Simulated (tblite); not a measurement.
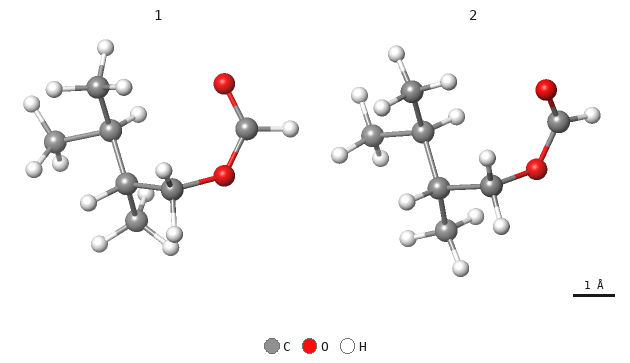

Two geometries of C7H14O2, drawn at one scale. One is the start of a relaxation, the other its converged end. A ball-and-stick model, seen at a tilt.

The calculation used GFN2-xTB geometry optimisation, gas phase in tblite 0.8.0. 

> Which of the two is the end point?

Structure 2 is the relaxed one. An O atom moves most after the best rigid fit: 0.99 Å. By element the largest moves are O 0.99 Å, H 0.87 Å, C 0.31 Å. Near-neighbour distances that change, for instance: C–C 1.466 → 1.536 Å, C–O 1.382 → 1.433 Å, C–H 1.143 → 1.094 Å, C–O 1.242 → 1.197 Å. Bond angles that change, for instance: C–O–C 132.3° → 118.2°, C–C–C 121.9° → 112.0°, C–C–O 121.0° → 111.2°. Groups turn about C–O by about 50°, C–C by about 40°, C–C by about 35°. After 115 geometry steps the energy has fallen by 1.454 eV.
